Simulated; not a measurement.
# 8 HCOOH in a periodic box: molecular dynamics, part 2 of 3

Purpose: to see how the packed molecules move, order and perhaps react. The start is relaxed first. Runs: 280 steps of 0.5 fs under a Langevin thermostat at 350 K; 400 steps of 0.5 fs under a Nosé-Hoover thermostat at 350 K. The molecules were packed at random to 1.516 g/cm³.

DFT PBE+D3(BJ), plane waves, PAW, scalar-relativistic, no spin polarisation. Earlier steps stand in the parts before.

### 4 Run 1

280 steps of 0.5 fs under a Langevin thermostat at 350 K, from the relaxed start.

input.yaml

```yaml
accuracy: low
crystal:
  lattice:
    - [7.387659, 0.0, 0.0]
    - [0.0, 7.387659, 0.0]
    - [0.0, 0.0, 7.387659]
  atoms:
    - { symbol: O, position: [-0.0395708, 0.60947399, 0.83379558] }
    - { symbol: C, position: [0.02333186, 0.77825736, 0.83244408] }
    - { symbol: O, position: [0.18089746, 0.8200485, 0.86353272] }
    - { symbol: H, position: [0.06250586, 0.52500976, 0.86646482] }
    - { symbol: H, position: [-0.08615716, 0.87602731, 0.80739655] }
    - { symbol: O, position: [0.00903005, 0.55145693, 0.3118782] }
    - { symbol: C, position: [0.10608296, 0.70543889, 0.29931927] }
    - { symbol: O, position: [0.24292906, 0.73858315, 0.38338868] }
    - { symbol: H, position: [0.06875888, 0.46805429, 0.40184405] }
    - { symbol: H, position: [0.03970557, 0.7987927, 0.202763] }
    - { symbol: O, position: [0.67254048, -0.0564539, 0.37604416] }
    - { symbol: C, position: [0.79780236, 0.05989412, 0.42136839] }
    - { symbol: O, position: [0.93316871, 0.01923647, 0.50907855] }
    - { symbol: H, position: [0.68642908, -0.18513755, 0.44125261] }
    - { symbol: H, position: [0.76953367, 0.19787496, 0.37205722] }
    - { symbol: O, position: [-0.00722749, 0.22589895, 1.0990743] }
    - { symbol: C, position: [0.12164749, 0.22092865, 0.97463164] }
    - { symbol: O, position: [0.19616939, 0.35512533, 0.91028864] }
    - { symbol: H, position: [-0.03397328, 0.35344147, 1.1325464] }
    - { symbol: H, position: [0.15627711, 0.0808184, 0.93498169] }
    - { symbol: O, position: [0.41164446, 0.39765233, 0.24465055] }
    - { symbol: C, position: [0.54982656, 0.48402005, 0.17049598] }
    - { symbol: O, position: [0.66990179, 0.40944487, 0.08397824] }
    - { symbol: H, position: [0.41906913, 0.26713459, 0.20719964] }
    - { symbol: H, position: [0.54186764, 0.63113158, 0.19435767] }
    - { symbol: O, position: [0.5349594, 0.60198821, 0.81471327] }
    - { symbol: C, position: [0.55350879, 0.691473, 0.66354471] }
    - { symbol: O, position: [0.67440933, 0.6605921, 0.55077647] }
    - { symbol: H, position: [0.64156537, 0.52521855, 0.84313953] }
    - { symbol: H, position: [0.44869729, 0.79582299, 0.64541726] }
    - { symbol: O, position: [0.43873832, 1.05205697, 0.13618707] }
    - { symbol: C, position: [0.53403205, 1.03301065, -0.02015598] }
    - { symbol: O, position: [0.67153719, 0.94480863, -0.03276263] }
    - { symbol: H, position: [0.51025483, 0.99274983, 0.23550069] }
    - { symbol: H, position: [0.46911492, 1.10604075, -0.13306166] }
    - { symbol: O, position: [0.14151967, 0.29258727, 0.52454388] }
    - { symbol: C, position: [0.31478003, 0.2839525, 0.57565294] }
    - { symbol: O, position: [0.40085726, 0.1451583, 0.59644307] }
    - { symbol: H, position: [0.07627692, 0.16997511, 0.51942706] }
    - { symbol: H, position: [0.36892639, 0.42101895, 0.59311427] }
basis:
  ecutwfc: 420.0
kpoints:
  mp_grid: { grid: [1, 1, 1] }
hamiltonian:
  xc: pbe
  dispersion: d3bj
scf:
  occupations: { method: fermi_dirac, width: 0.05 }
  lower_state_search: "off"
md:
  timestep: 0.5
  n_steps: 280
  ensemble: nvt_langevin
  temperature: 350.0
  initial_velocities: maxwell_boltzmann
  seed: 343337
  friction: 0.02
```

Run with:

```console
$ dft run input.yaml --threads 1 --pin off --max-ram 3072MiB --backend cpu --events-out ev --progress --plain --runs-dir out
```

What it wrote, shortened:

```text
Warning: md: disabling space-group detection — thermal motion breaks the input geometry's symmetry, so no spatial operation reduces the k-mesh or symmetrises the density; time reversal is kept, so that k and −k are solved as one point where they differ and the mesh holds both, and exact [...]
Warning: RAYON_NUM_THREADS=1 ignored (pool sized by the plan → 1); use --threads N
[...]
Pseudopotentials: kind: paw
Pseudopotential: O, paw, valence charge 6, recommended cutoff 420 eV (normal), O.paw
Pseudopotential: C, paw, valence charge 4, recommended cutoff 420 eV (normal), C.paw
[...]
Bands: 112, of which v1, the nominal top of the filled ones, is band 72 counted from 1 (71 counted from 0)
Symmetry: 1 space group operations
k-points: 1
[...]
SCF iter   1: F=—  HF=-11337.131720 eV  |F-HF|=—  |Δ(HF+E_count)|=         —  Δρ=4.91e-3  dr2=8.31e-2  ethr=1.77e-3  ⟨swp⟩=6.0  Hψ=453  notcnv=0  defer=22
[...]
md step     0: t =     0.00 fs  T =   341.2 K  F+E_penalty+E_count = -11337.11551206 eV  E_kin = 1.764399 eV  (10 SCF iters)
[...]
md step     4: t =     2.00 fs  T =   290.8 K  F+E_penalty+E_count = -11336.78135598 eV  E_kin = 1.503440 eV  (8 SCF iters)
md step     5: t =     2.50 fs  T =   272.0 K  F+E_penalty+E_count = -11336.66573168 eV  E_kin = 1.406513 eV  (7 SCF iters)
```

### 5 The output, continued: dynamics from the start

Output, continued, shortened:

```text
md step     6: t =     3.00 fs  T =   246.0 K  F+E_penalty+E_count = -11336.58648305 eV  E_kin = 1.271804 eV  (6 SCF iters)
[...]
md step    23: t =    11.50 fs  T =   263.5 K  F+E_penalty+E_count = -11336.43511869 eV  E_kin = 1.362302 eV  (6 SCF iters)
[...]
md step    40: t =    20.00 fs  T =   281.8 K  F+E_penalty+E_count = -11336.19070938 eV  E_kin = 1.457237 eV  (8 SCF iters)
[...]
  atom   3  O      3.26414397     0.34835361     0.30055367
  atom   4  H     -0.65138226     0.98221455    -0.12790219
  atom   5  H      1.01721525    -1.00939081     0.34770509
  atom   6  O     -0.16192762    -0.68927856     0.27431078
  atom   7  C      0.45390704    -0.45930245     1.28025773
  atom   8  O      0.30218600     0.28966753    -0.33281149
[...]
--- MD trajectory: 280 steps, t = 0.0 → 140.0 fs ---
  final state: T = 334.8 K   F+E_penalty+E_count = -11335.69054956 eV   E_kin = 1.731127 eV
```

Run time: 11 min. Hardware: 1 thread of Arm Neoverse V2, shared host; peak memory 0.44 GiB.

### 6 What the atoms did

The trajectory, every 15 steps (energies from step 0); msd is the mean square displacement from the start, the centre of mass held:

```csv
time (fs),T (K),potential energy change (meV/atom),msd O (Å²),msd H (Å²),msd C (Å²)
0.0,341,0.0,0.000,0.000,0.000
7.5,253,19.7,0.003,0.013,0.001
15.0,260,21.0,0.011,0.026,0.003
22.5,272,22.1,0.021,0.036,0.006
30.0,263,28.4,0.031,0.034,0.009
37.5,258,31.1,0.040,0.041,0.012
45.0,230,35.6,0.047,0.056,0.016
52.5,274,27.4,0.053,0.053,0.018
60.0,249,33.3,0.057,0.056,0.021
67.5,264,30.9,0.061,0.055,0.021
75.0,323,25.5,0.067,0.051,0.017
82.5,264,30.6,0.071,0.058,0.016
90.0,288,28.1,0.074,0.058,0.018
97.5,222,34.2,0.077,0.061,0.018
105.0,263,32.4,0.078,0.082,0.017
112.5,288,33.4,0.081,0.098,0.020
120.0,282,35.7,0.088,0.099,0.023
127.5,353,33.4,0.096,0.097,0.023
135.0,286,44.2,0.104,0.119,0.027
140.0,335,35.6,0.108,0.112,0.033
```

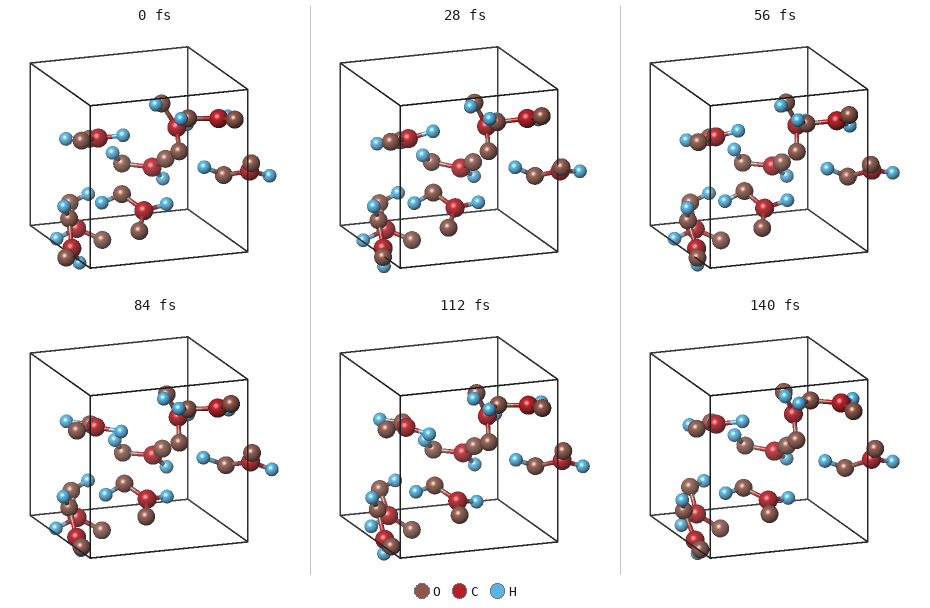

The system at six times, viewed slightly off an axis. Each atom of the cell is drawn once. Atoms are followed across the cell's faces. Sticks are the contacts of the first frame, kept unless stretched by 40 %.

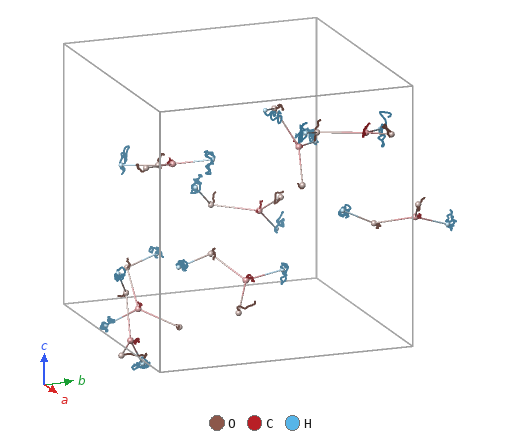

The track of every atom over the whole run, drawn from its starting place (pale balls).

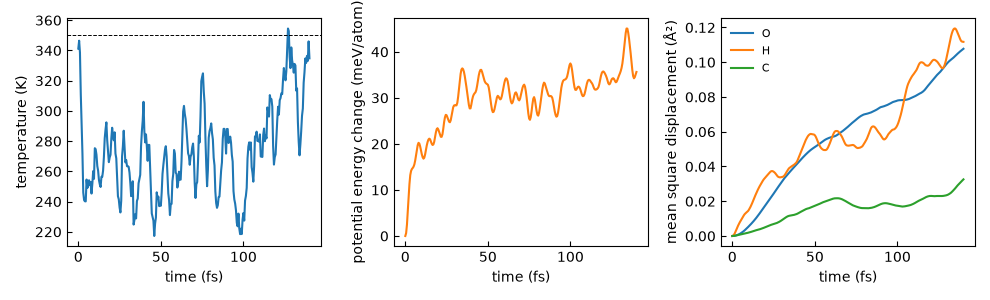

Time series of the run, each on its own scale. The dashed line is the set temperature.

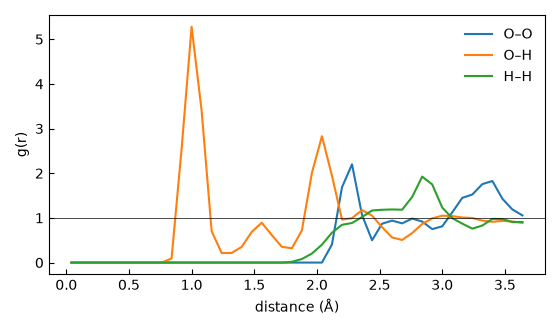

Pair distribution functions over the second half of the run, in bins of 0.08 Å, lightly smoothed, out to 3.7 Å.

First peaks of g(r) (not always the tallest), and, where a minimum follows, the mean number of second-named atoms round a first-named one up to the next minimum:

```csv
pair,peak (Å),height,minimum (Å),neighbours
O–O,2.28,2.2,2.44,1.1
O–H,1.00,5.3,1.24,0.5
H–H,2.84,1.9,3.24,4.9
```

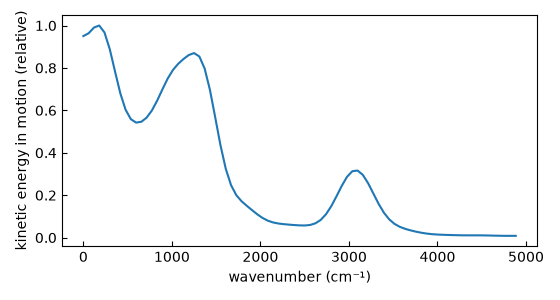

Power spectrum of the mass-weighted velocities; a run of 140 fs resolves no finer than about 480 cm⁻¹.

Maxima of the velocity power spectrum (cm⁻¹, relative height; resolution about 480 cm⁻¹): 1250 (87), 3100 (32).

### 7 Positions and forces

Extended XYZ, with forces in eV/Å:

```xyz
40
Lattice="7.388 0.000 0.000 0.000 7.388 0.000 0.000 0.000 7.388" Properties=species:S:1:pos:R:3:forces:R:3 pbc="T T T" time_fs=70.0 T=270 dE=1.2247
O    -0.350    4.462    5.992   -0.070    1.341   -0.264
C     0.265    5.671    6.133   -0.364   -0.622   -0.137
O     1.357    5.835    6.659   -0.667    0.034   -0.414
H     0.264    3.772    6.298    0.750   -0.555    0.318
H    -0.387    6.457    5.685    0.359   -0.248    0.332
O    -0.040    4.170    2.294    0.940   -0.705    0.013
C     0.832    5.216    2.248   -1.589    0.246   -0.208
O     1.872    5.275    2.837    0.825    0.158    0.375
H     0.390    3.372    2.790   -0.245    1.301    0.063
H     0.375    6.063    1.654    0.399   -0.680    0.270
O     4.966   -0.262    2.727   -0.610   -0.070   -0.309
C     5.931    0.561    3.091   -2.321    0.289   -0.923
O     6.838    0.135    3.747    2.172   -0.052    1.088
H     4.947   -1.224    3.170    0.140    0.351   -0.040
H     5.739    1.634    2.771    0.328   -0.913    0.155
O     0.100    1.692    8.237   -0.298   -0.062   -0.138
C     0.895    1.577    7.186   -0.121   -1.125    1.219
O     1.452    2.546    6.741    0.803    1.415   -1.311
H     0.024    2.679    8.338   -0.369   -0.162    0.483
H     1.074    0.543    6.860   -0.137   -0.147    0.002
O     3.173    2.958    1.934    1.005    0.378   -0.721
C     4.205    3.700    1.354   -0.197   -2.277    0.316
O     5.158    3.155    0.795   -1.199    0.852    0.512
H     3.223    1.941    1.742    0.301    1.539   -0.363
H     4.077    4.797    1.516   -0.203   -0.651   -0.173
O     4.180    4.589    6.094    0.035   -0.217   -1.160
C     4.004    5.155    4.900    0.008   -0.180    1.261
O     4.711    4.923    3.914   -0.134    0.251    0.391
H     4.963    3.998    6.013    0.304    0.018    0.411
H     3.155    5.834    5.021   -0.072    0.410   -0.755
O     3.207    7.780    0.974    0.641   -0.183    0.422
C     3.922    7.881   -0.198   -0.011   -0.168    1.200
O     5.084    7.555   -0.259    0.134   -0.133   -0.648
H     3.853    7.413    1.728   -0.677    0.456   -1.107
H     3.305    8.302   -1.008    0.193   -0.123    0.040
O     0.911    2.207    3.986    1.393   -1.144   -0.299
C     2.270    2.011    4.278   -1.669    1.270   -0.232
O     2.791    0.916    4.354   -0.074    0.825   -0.090
H     0.477    1.270    3.820    0.231    0.727    0.440
H     2.681    3.069    4.405    0.066   -1.447   -0.020
40
Lattice="7.388 0.000 0.000 0.000 7.388 0.000 0.000 0.000 7.388" Properties=species:S:1:pos:R:3:forces:R:3 pbc="T T T" time_fs=140.0 T=335 dE=1.4250
O    -0.480    4.680    6.454    1.000   -0.913    0.283
C     0.165    5.864    6.391   -4.452    0.341   -0.933
O     1.330    6.006    6.309    3.264    0.348    0.301
H     0.210    3.882    6.577   -0.651    0.982   -0.128
H    -0.621    6.704    6.289    1.017   -1.009    0.348
O     0.003    4.247    2.631   -0.162   -0.689    0.274
C     0.718    5.345    2.454    0.454   -0.459    1.280
O     1.804    5.518    2.977    0.302    0.290   -0.333
H     0.454    3.572    3.296   -0.356    1.039   -0.865
H     0.180    6.116    1.903   -0.126    0.129   -0.561
O     5.040   -0.376    2.661   -0.075    1.475   -0.617
C     5.814    0.564    3.162    0.160    0.925    0.424
O     6.765    0.375    3.913   -0.457   -0.764   -0.191
H     4.960   -1.286    3.049    0.297   -0.970    1.259
H     5.576    1.653    2.889   -0.273   -1.414   -0.235
O     0.093    1.624    8.428   -0.661    0.342    0.039
C     0.926    1.616    7.415    0.399    2.160   -1.154
O     1.175    2.632    6.719   -0.459   -0.966    0.874
H    -0.474    2.488    8.468    0.716   -1.003   -0.185
H     1.470    0.701    7.142   -0.628   -0.314    0.670
O     3.179    2.962    1.672   -0.484    0.229    0.201
C     4.167    3.740    1.296    2.232   -0.944   -0.505
O     5.315    3.364    0.997   -1.397   -0.109    0.510
H     3.434    2.021    1.593    0.026   -0.485   -0.041
H     3.911    4.774    1.225   -0.646    0.943    0.152
O     4.167    4.469    6.147   -0.704    0.213    0.864
C     3.875    5.033    5.008   -1.051   -0.008   -1.349
O     4.608    4.894    4.024    0.488    0.361   -0.256
H     5.113    4.181    6.217    0.320    0.254   -0.262
H     2.834    5.520    4.907    1.454   -0.436    0.591
O     3.248    7.526    0.936   -0.254    0.911   -1.848
C     3.942    7.785   -0.253    0.157   -0.755    1.400
O     5.138    7.579   -0.340   -0.720    0.368   -0.335
H     3.881    7.207    1.618    0.421   -0.056    0.245
H     3.272    8.159   -1.058    0.322   -0.125    0.201
O     0.851    2.325    4.104   -1.044    1.674   -0.604
C     2.091    2.098    4.367    2.873    0.424    0.593
O     2.604    0.982    4.407   -0.107    0.927   -0.057
H     0.293    1.520    3.919   -0.446   -1.147    0.256
H     2.651    3.116    4.544   -0.751   -1.771   -0.307
```

Reading of run 1. Against a set 350 K the second half averages 283 K with a spread of 32 K (in equilibrium 40 atoms would scatter by about 45 K, over a far longer run). Over the second half O atoms stand 0.3 Å (root mean square) from where they began, and the farthest move is 0.6 Å.

(Continued in part 3 of 3.)
